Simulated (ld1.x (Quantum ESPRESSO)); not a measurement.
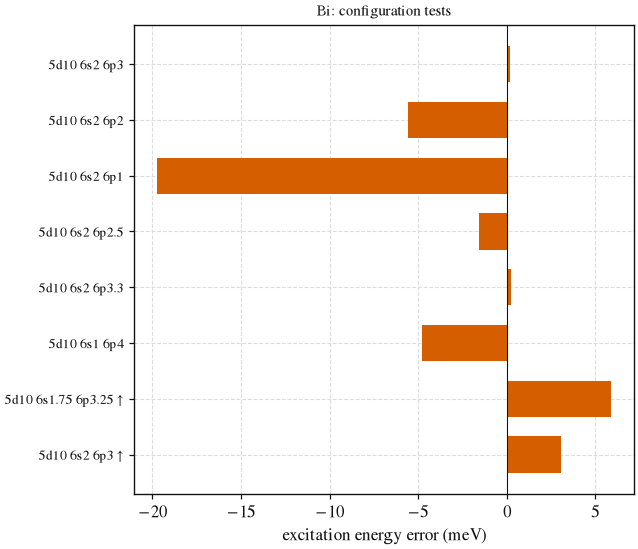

**Figure 1.** Errors, all-electron minus pseudo, of the energies of valence configurations relative to the unpolarised reference 5d10 6s1.75 6p3.25. An arrow marks spin-polarised runs filled by Hund’s rule. Not all tests gave a result: 1 of 9 tests not solved.

- Worst configuration: 5d10 6s2 6p1 (charge +2): the error is -20 meV on an all-electron energy of +21.21 eV relative to the reference, or 0.093 %.
- Errors in meV: 5d10 6s2 6p3: +0.2; 5d10 6s2 6p2: -5.6; 5d10 6s2 6p1: -20; 5d10 6s2 6p2.5: -1.6; 5d10 6s2 6p3.3: +0.2; 5d10 6s1 6p4: -4.8; 5d10 6s1.75 6p3.25 ↑: +5.9; 5d10 6s2 6p3 ↑: +3.1.
- Configurations within 10 meV and within 50 meV: 7 and 8 of 8. The potential isn't sound: its ghost test gives ghost states below the valence levels: s at -94.0 eV, p at -22.7 eV.

# Pseudopotential generation: Bi (part 1 of 2)

Bismuth (Bi, Z = 83), core [Xe] 4f14, reference valence 5d10 6s1.75 6p3.25, valence charge 15. Computed at this level: TM potential, LDA (PZ), scalar-relativistic, made with ld1.x (Quantum ESPRESSO) 7.5.

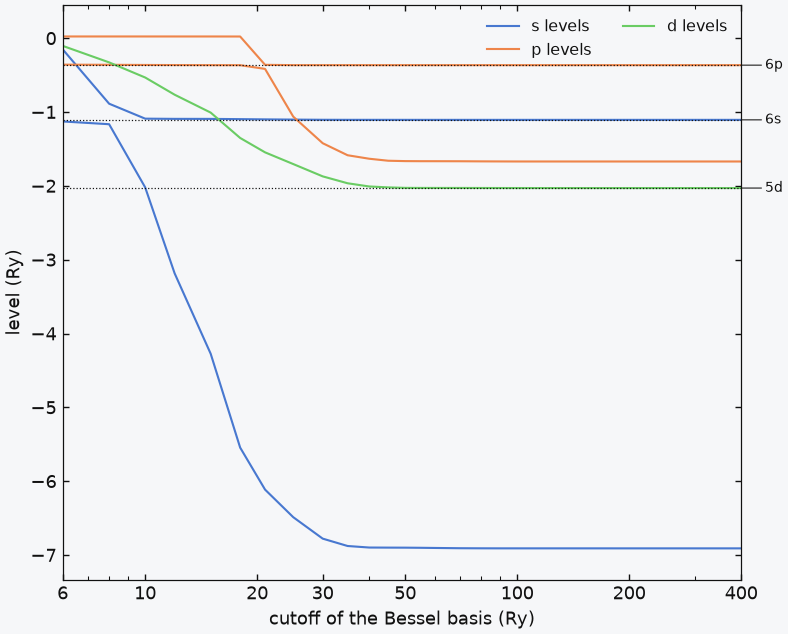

**Figure 2.** The pseudo-atom Hamiltonian at the reference potential is diagonalised in spherical Bessel functions (20 bohr box) up to the cutoff. Curves: the lowest levels of each channel that holds a bound state. Dotted lines: the all-electron valence levels.

- Ghost states: below the valence levels: s at -94.0 eV, p at -22.7 eV. A ghost is a state of the pseudo-atom that lies below a valence level of its channel, or is bound in a channel without one, and matches no all-electron valence level; bound levels above the valence ones can be real empty states. In Ry: s -6.91, p -1.67.
- Onset of the ghost: the lowest s curve lies clearly below the lowest valence level of its channel from about 10 Ry on and ends at -6.91 Ry.
- All-electron valence levels: 6s: -1.10 Ry; 6p: -0.36 Ry; 5d: -2.03 Ry.

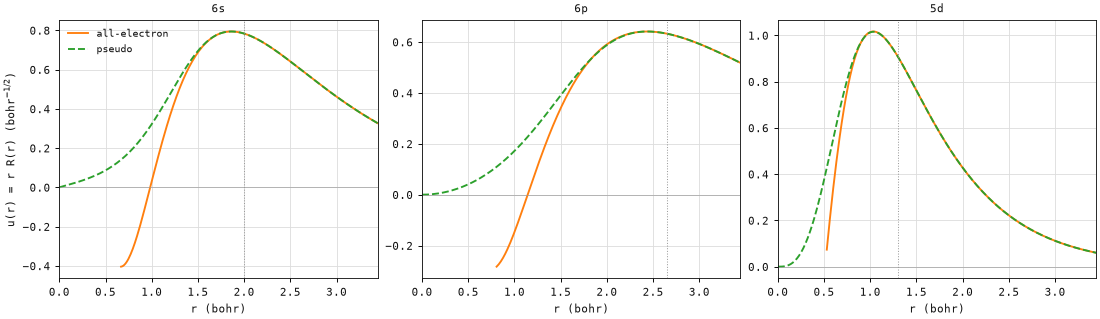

**Figure 3.** Partial waves u(r) = r R(r), all-electron (solid) and pseudo (dashed). Dotted lines mark the matching radii. The innermost oscillations of some all-electron curves aren't drawn. Pseudo-waves: 6s has no node; 6p has no node; 5d has no node.

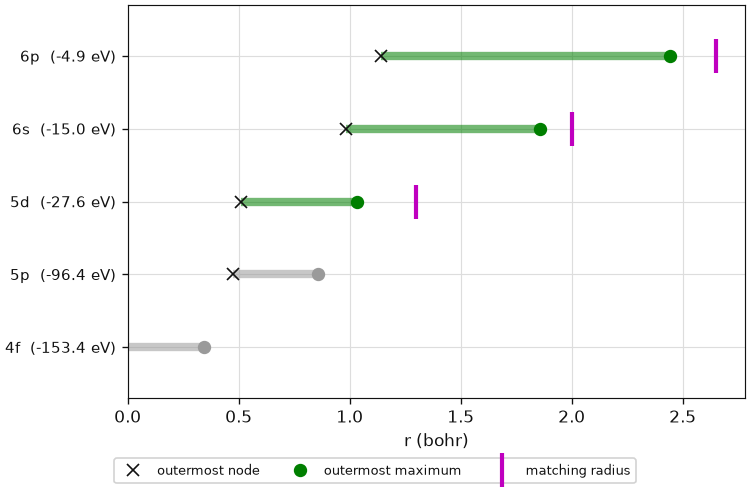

**Figure 4.** Outer shells of the all-electron reference atom: each bar runs from the outermost node (or the nucleus) to the outermost maximum of u(r); the tick is the radius chosen for the pseudo-wave. Shells without a tick have no pseudo-wave of their own. Levels, nodes and maxima are from ld1.x, scalar-relativistic.

- Radii against the shells: 5d: 1.30 bohr, outside the maximum; 6s: 2.00 bohr, outside the maximum; 6p: 2.65 bohr, outside the maximum.

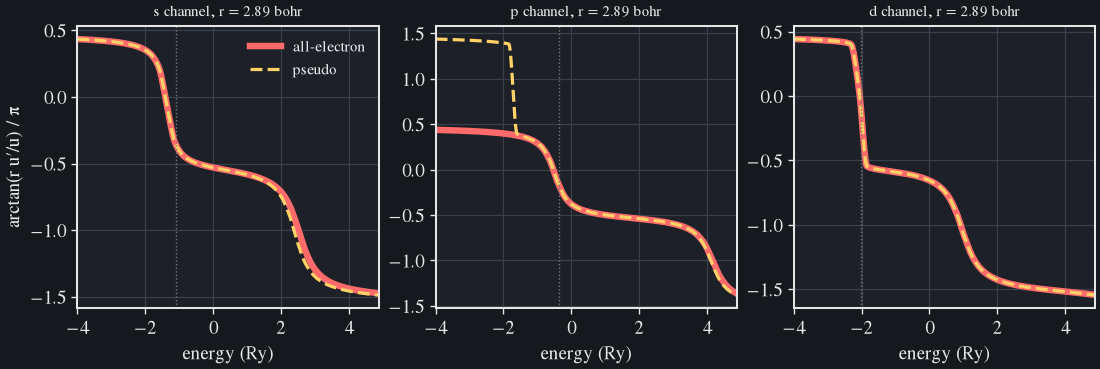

**Figure 5.** Unwrapped phase arctan(r u′/u) in units of π against energy, all-electron (solid) and pseudo (dashed); the pseudo phase is matched to the all-electron one at the reference energy. Here u = r R(r). A near-vertical step is a level narrower than the spacing of the points behind the curves. The dotted line marks the reference energy of the channel.

- Ghost states: Going away from the reference energies, the phases part by more than π/2 in: p at about -1.7 Ry (below its reference energy, pseudo phase higher, at the flagged ghost). Such a step is either a state that only one of the two atoms has or an ordinary level shifted in energy. The separate test gives: ghost states below the valence levels: s at -94.0 eV, p at -22.7 eV. The other bound ghosts lie below the range of the plot.
- Range over which the phases agree within 0.05 rad: s: up to about 1.7 Ry; p: between about -1.6 and 3.8 Ry; d: over the whole range drawn.

These pictures come from the run below.

### The input
```
 &input
   title='Bi', zed=83., rel=1, dft='PZ', iswitch=3,
   config='[Xe] 4f14 5d10 6s1.75 6p3.25',
   nld=3, rlderiv=2.90, eminld=-4.0, emaxld=5.0, deld=0.02
 /
 &inputp
   pseudotype=2, tm=.true., lloc=2,
   nlcc=.true., new_core_ps=.true., rcore=1.00,
   file_pseudopw='Bi.UPF', file_wfcaegen='ae.wfc', file_wfcncgen='nc.wfc', file_beta='beta', file_chi='chi'
 /
3
6S  1  0   1.75   0.00  2.00  2.00  0.0
6P  2  1   3.25   0.00  2.65  2.65  0.0
5D  3  2  10.00   0.00  1.30  1.30  0.0
 &test
   configts(1)='5d10 6s1.75 6p3.25'
 /
```

### Input of the test run
```
 &input
   title='Bi', zed=83., rel=1, dft='PZ', iswitch=2,
   config='[Xe] 4f14 5d10 6s1.75 6p3.25'
 /
 &test
   file_pseudo='Bi.UPF', nconf=10,
   configts(1)='5d10 6s1.75 6p3.25',
   configts(2)='5d10 6s2 6p3',
   configts(3)='5d10 6s2 6p2',
   configts(4)='5d10 6s2 6p1',
   configts(5)='5d10 6s2 6p2.5',
   configts(6)='5d10 6s2 6p3.3',
   configts(7)='5d10 6s1 6p4',
   configts(8)='5d9 6s2 6p4',
   configts(9)='5d10 6s1.75 6p3.25', lsdts(9)=1,
   configts(10)='5d10 6s2 6p3', lsdts(10)=1
 /
```

Command:
```bash
ld1.x < Bi.in > Bi.out
```

### Output
```
     Program LD1 v.7.5
     --------------------------- All-electron run ----------------------------

     Bi
     scalar relativistic calculation

     atomic number is 83.00
     dft =PZ   lsd =0 sic =0 latt =0  beta=0.20 tr2=1.0E-14
     Exchange-correlation= PZ
                           (   1   1   0   0   0   0   0)
     mesh =1283 r(mesh) = 100.09897 a.u. xmin = -7.00 dx = 0.01250
     1 Ry =  13.60569312 eV, c = 137.03599908

     n l     nl                  e(Ry)          e(Ha)          e(eV)
     1 0     1S 1( 2.00)     -6660.3383     -3330.1691    -90618.5185
     2 0     2S 1( 2.00)     -1196.7969      -598.3984    -16283.2507
     2 1     2P 1( 6.00)     -1023.9458      -511.9729    -13931.4928
     3 0     3S 1( 2.00)      -288.8915      -144.4458     -3930.5695
     3 1     3P 1( 6.00)      -239.5280      -119.7640     -3258.9448
     4 0     4S 1( 2.00)       -66.2767       -33.1384      -901.7409
     4 1     4P 1( 6.00)       -50.1026       -25.0513      -681.6805
     3 2     3D 1(10.00)      -189.9304       -94.9652     -2584.1341
     5 0     5S 1( 2.00)       -11.6473        -5.8236      -158.4694
     5 1     5P 1( 6.00)        -7.0850        -3.5425       -96.3958
     4 2     4D 1(10.00)       -31.6302       -15.8151      -430.3513
     4 3     4F 1(14.00)       -11.2748        -5.6374      -153.4011
     5 2     5D 1(10.00)        -2.0282        -1.0141       -27.5950
     6 0     6S 1( 1.75)        -1.1045        -0.5523       -15.0278
     6 1     6P 1( 3.25)        -0.3634        -0.1817        -4.9437

     final scf error:  4.0E-15 reached in  31 iterations

     Etot =  -43038.452093 Ry,  -21519.226047 Ha, -585567.971670 eV

     Ekin =   48824.500443 Ry,   24412.250222 Ha,  664291.169912 eV
     Encl = -107617.567669 Ry,  -53808.783835 Ha,-1464211.600350 eV
     Eh   =   16520.873507 Ry,    8260.436753 Ha,  224777.935056 eV
     Exc  =    -766.258374 Ry,    -383.129187 Ha,  -10425.476287 eV

     normalization and overlap integrals

     s(1S/1S) =  1.000000  <r> =   0.0158  <r2> =    0.0003  r(max) =   0.0096
     s(2S/2S) =  1.000000  <r> =   0.0665  <r2> =    0.0052  r(max) =   0.0561
     s(2P/2P) =  1.000000  <r> =   0.0606  <r2> =    0.0045  r(max) =   0.0471
     s(3S/3S) =  1.000000  <r> =   0.1717  <r2> =    0.0337  r(max) =   0.1582
     s(3P/3P) =  1.000000  <r> =   0.1738  <r2> =    0.0350  r(max) =   0.1582
     s(4S/4S) =  1.000000  <r> =   0.3773  <r2> =    0.1606  r(max) =   0.3565
     s(4P/4P) =  1.000000  <r> =   0.4029  <r2> =    0.1844  r(max) =   0.3748
     s(3D/3D) =  1.000000  <r> =   0.1575  <r2> =    0.0290  r(max) =   0.1295
     s(5S/5S) =  1.000000  <r> =   0.8299  <r2> =    0.7715  r(max) =   0.7739
     s(5P/5P) =  1.000000  <r> =   0.9474  <r2> =    1.0120  r(max) =   0.8553
     s(4D/4D) =  1.000000  <r> =   0.4227  <r2> =    0.2062  r(max) =   0.3795
     s(4F/4F) =  1.000000  <r> =   0.4411  <r2> =    0.2322  r(max) =   0.3434
     s(5D/5D) =  1.000000  <r> =   1.2346  <r2> =    1.7661  r(max) =   1.0316
     s(6S/6S) =  1.000000  <r> =   2.1589  <r2> =    5.2774  r(max) =   1.8564
     s(6P/6P) =  1.000000  <r> =   3.0162  <r2> =   10.5318  r(max) =   2.4441

     ------------------------ End of All-electron run ------------------------

     --------------------- Generating NC pseudopotential ---------------------

      Generating local pot.: lloc=2, matching radius rcloc =   1.3000

      Computing core charge for nlcc:

       r > 1.01 : true rho core
      Core charge pseudized with two Bessel functions
      Integrated core pseudo-charge :  18.21

      Wfc   6S  rcut= 1.976  Using Troullier-Martins method

      Wfc   6P  rcut= 2.668  Using Troullier-Martins method

     ------------------- End of pseudopotential generation -------------------

     --------------------------- All-electron run ----------------------------

     Bi
     scalar relativistic calculation

     atomic number is 83.00
     dft =PZ   lsd =0 sic =0 latt =0  beta=0.20 tr2=1.0E-14
     Exchange-correlation= PZ
                           (   1   1   0   0   0   0   0)
     mesh =1283 r(mesh) = 100.09897 a.u. xmin = -7.00 dx = 0.01250
     1 Ry =  13.60569312 eV, c = 137.03599908

     n l     nl                  e(Ry)          e(Ha)          e(eV)
     1 0     1S 1( 2.00)     -6660.3383     -3330.1691    -90618.5185
     2 0     2S 1( 2.00)     -1196.7969      -598.3984    -16283.2507
     2 1     2P 1( 6.00)     -1023.9458      -511.9729    -13931.4928
     3 0     3S 1( 2.00)      -288.8915      -144.4458     -3930.5695
     3 1     3P 1( 6.00)      -239.5280      -119.7640     -3258.9448
     4 0     4S 1( 2.00)       -66.2767       -33.1384      -901.7409
     4 1     4P 1( 6.00)       -50.1026       -25.0513      -681.6805
     3 2     3D 1(10.00)      -189.9304       -94.9652     -2584.1341
     5 0     5S 1( 2.00)       -11.6473        -5.8236      -158.4694
     5 1     5P 1( 6.00)        -7.0850        -3.5425       -96.3958
     4 2     4D 1(10.00)       -31.6302       -15.8151      -430.3513
     4 3     4F 1(14.00)       -11.2748        -5.6374      -153.4011
     5 2     5D 1(10.00)        -2.0282        -1.0141       -27.5950
     6 0     6S 1( 1.75)        -1.1045        -0.5523       -15.0278
     6 1     6P 1( 3.25)        -0.3634        -0.1817        -4.9437

     final scf error:  4.0E-15 reached in  31 iterations

     Etot =  -43038.452093 Ry,  -21519.226047 Ha, -585567.971670 eV

     Ekin =   48824.500443 Ry,   24412.250222 Ha,  664291.169912 eV
     Encl = -107617.567669 Ry,  -53808.783835 Ha,-1464211.600350 eV
     Eh   =   16520.873507 Ry,    8260.436753 Ha,  224777.935056 eV
     Exc  =    -766.258374 Ry,    -383.129187 Ha,  -10425.476287 eV

     normalization and overlap integrals

     s(1S/1S) =  1.000000  <r> =   0.0158  <r2> =    0.0003  r(max) =   0.0096
     s(2S/2S) =  1.000000  <r> =   0.0665  <r2> =    0.0052  r(max) =   0.0561
     s(2P/2P) =  1.000000  <r> =   0.0606  <r2> =    0.0045  r(max) =   0.0471
     s(3S/3S) =  1.000000  <r> =   0.1717  <r2> =    0.0337  r(max) =   0.1582
     s(3P/3P) =  1.000000  <r> =   0.1738  <r2> =    0.0350  r(max) =   0.1582
     s(4S/4S) =  1.000000  <r> =   0.3773  <r2> =    0.1606  r(max) =   0.3565
     s(4P/4P) =  1.000000  <r> =   0.4029  <r2> =    0.1844  r(max) =   0.3748
     s(3D/3D) =  1.000000  <r> =   0.1575  <r2> =    0.0290  r(max) =   0.1295
     s(5S/5S) =  1.000000  <r> =   0.8299  <r2> =    0.7715  r(max) =   0.7739
     s(5P/5P) =  1.000000  <r> =   0.9474  <r2> =    1.0120  r(max) =   0.8553
     s(4D/4D) =  1.000000  <r> =   0.4227  <r2> =    0.2062  r(max) =   0.3795
     s(4F/4F) =  1.000000  <r> =   0.4411  <r2> =    0.2322  r(max) =   0.3434
     s(5D/5D) =  1.000000  <r> =   1.2346  <r2> =    1.7661  r(max) =   1.0316
     s(6S/6S) =  1.000000  <r> =   2.1589  <r2> =    5.2774  r(max) =   1.8564
     s(6P/6P) =  1.000000  <r> =   3.0162  <r2> =   10.5318  r(max) =   2.4441

     ------------------------ End of All-electron run ------------------------

     Computing logarithmic derivative in   2.89339
     Computing logarithmic derivative in   2.89339
     Computing the partial wave expansion
     R is outside the sphere for l=    0 j= 0.00
     R is outside the sphere for l=    1 j= 0.00
       no projector for channel:   2

     ---------------------- Testing the pseudopotential ----------------------

     Bi
     scalar relativistic calculation

     atomic number is 83.00   valence charge is 15.00
     dft =PZ   lsd =0 sic =0 latt =0  beta=0.20 tr2=1.0E-14
     mesh =1283 r(mesh) = 100.09897 xmin = -7.00 dx = 0.01250

     n l     nl             e AE (Ry)        e PS (Ry)    De AE-PS (Ry)
     3 2     5D   1(10.00)       -2.02820       -2.02822        0.00002
     1 0     6S   1( 1.75)       -1.10452       -1.10453        0.00001
     2 1     6P   1( 3.25)       -0.36336       -0.36336        0.00000

     eps = 7.7E-15  iter = 15

     Etot =  -43038.452093 Ry,  -21519.226047 Ha, -585567.971670 eV
     Etotps =  -187.626493 Ry,     -93.813246 Ha,   -2552.788483 eV

     Ekin =      79.585006 Ry,      39.792503 Ha,    1082.809168 eV
     Encl =    -325.880925 Ry,    -162.940462 Ha,   -4433.835857 eV
     Ehrt =     122.486977 Ry,      61.243489 Ha,    1666.520224 eV
     Ecxc =     -67.422544 Ry,     -33.711272 Ha,    -917.330441 eV
     (Ecc =     -44.601463 Ry,     -22.300731 Ha,    -606.833817 eV)
     Epseu=       3.604993 Ry,       1.802496 Ha,      49.048422 eV

     ---------------------- End of pseudopotential test ----------------------
```

### Output of the test run (extracts)
```
     ---------------------- Testing the pseudopotential ----------------------

     Bi
     scalar relativistic calculation

     atomic number is 83.00   valence charge is 15.00
     dft =PZ   lsd =0 sic =0 latt =0  beta=0.20 tr2=1.0E-14
     mesh =1283 r(mesh) = 100.09897 xmin = -7.00 dx = 0.01250

     n l     nl             e AE (Ry)        e PS (Ry)    De AE-PS (Ry)
     3 2     5D   1(10.00)       -2.02820       -2.02822        0.00002
     1 0     6S   1( 1.75)       -1.10452       -1.10453        0.00001
     2 1     6P   1( 3.25)       -0.36336       -0.36336        0.00000

     eps = 7.7E-15  iter = 15

     Etot =  -43038.452091 Ry,  -21519.226045 Ha, -585567.971639 eV
     Etotps =  -187.626493 Ry,     -93.813246 Ha,   -2552.788483 eV

     Ekin =      79.585006 Ry,      39.792503 Ha,    1082.809169 eV
     Encl =    -325.880925 Ry,    -162.940462 Ha,   -4433.835858 eV
     Ehrt =     122.486977 Ry,      61.243489 Ha,    1666.520224 eV
     Ecxc =     -67.422544 Ry,     -33.711272 Ha,    -917.330441 eV
     (Ecc =     -44.601463 Ry,     -22.300731 Ha,    -606.833817 eV)
     Epseu=       3.604993 Ry,       1.802496 Ha,      49.048422 eV

     ---------------------- End of pseudopotential test ----------------------

     ---------------------- Testing the pseudopotential ----------------------

     Bi
     scalar relativistic calculation

     atomic number is 83.00   valence charge is 15.00
     dft =PZ   lsd =0 sic =0 latt =0  beta=0.20 tr2=1.0E-14
     mesh =1283 r(mesh) = 100.09897 xmin = -7.00 dx = 0.01250

     n l     nl             e AE (Ry)        e PS (Ry)    De AE-PS (Ry)
     3 2     5D   1(10.00)       -1.99788       -1.99701       -0.00086
     1 0     6S   1( 2.00)       -1.08485       -1.08462       -0.00023
     2 1     6P   1( 3.00)       -0.35092       -0.35085       -0.00006

     eps = 7.3E-15  iter = 15

     Etot =  -43038.636448 Ry,  -21519.318224 Ha, -585570.479947 eV
     Etotps =  -187.810862 Ry,     -93.905431 Ha,   -2555.296960 eV
     dEtot_ae =      -0.184357 Ry
     dEtot_ps =      -0.184370 Ry,   Delta E=       0.000012 Ry

     Ekin =      79.420837 Ry,      39.710418 Ha,    1080.575530 eV
     Encl =    -326.388016 Ry,    -163.194008 Ha,   -4440.735187 eV
     Ehrt =     122.887207 Ry,      61.443604 Ha,    1671.965631 eV
     Ecxc =     -67.466151 Ry,     -33.733075 Ha,    -917.923742 eV
     (Ecc =     -44.601463 Ry,     -22.300731 Ha,    -606.833817 eV)
     Epseu=       3.735261 Ry,       1.867630 Ha,      50.820808 eV

     ---------------------- End of pseudopotential test ----------------------

     ---------------------- Testing the pseudopotential ----------------------

     Bi
     scalar relativistic calculation

     atomic number is 83.00   valence charge is 15.00
     dft =PZ   lsd =0 sic =0 latt =0  beta=0.20 tr2=1.0E-14
     mesh =1283 r(mesh) = 100.09897 xmin = -7.00 dx = 0.01250

     n l     nl             e AE (Ry)        e PS (Ry)    De AE-PS (Ry)
     3 2     5D   1(10.00)       -2.59716       -2.59589       -0.00127
     1 0     6S   1( 2.00)       -1.65030       -1.65072        0.00042
     2 1     6P   1( 2.00)       -0.86131       -0.86167        0.00036

     eps = 3.2E-15  iter =  9

     Etot =  -43038.037148 Ry,  -21519.018574 Ha, -585562.326052 eV
     Etotps =  -187.211141 Ry,     -93.605570 Ha,   -2547.137332 eV
     dEtot_ae =       0.414943 Ry
     dEtot_ps =       0.415352 Ry,   Delta E=      -0.000409 Ry

     Ekin =      79.305516 Ry,      39.652758 Ha,    1079.006507 eV
     Encl =    -317.405107 Ry,    -158.702553 Ha,   -4318.516481 eV
     Ehrt =     114.353328 Ry,      57.176664 Ha,    1555.856288 eV
     Ecxc =     -67.004176 Ry,     -33.502088 Ha,    -911.638259 eV
     (Ecc =     -44.601463 Ry,     -22.300731 Ha,    -606.833817 eV)
     Epseu=       3.539299 Ry,       1.769649 Ha,      48.154613 eV

     ---------------------- End of pseudopotential test ----------------------
```

(Continued in part 2.) Outcome of the run: generated, with a ghost state.

The run behind this took 2.4 s (wall time) on one thread (processor not recorded).
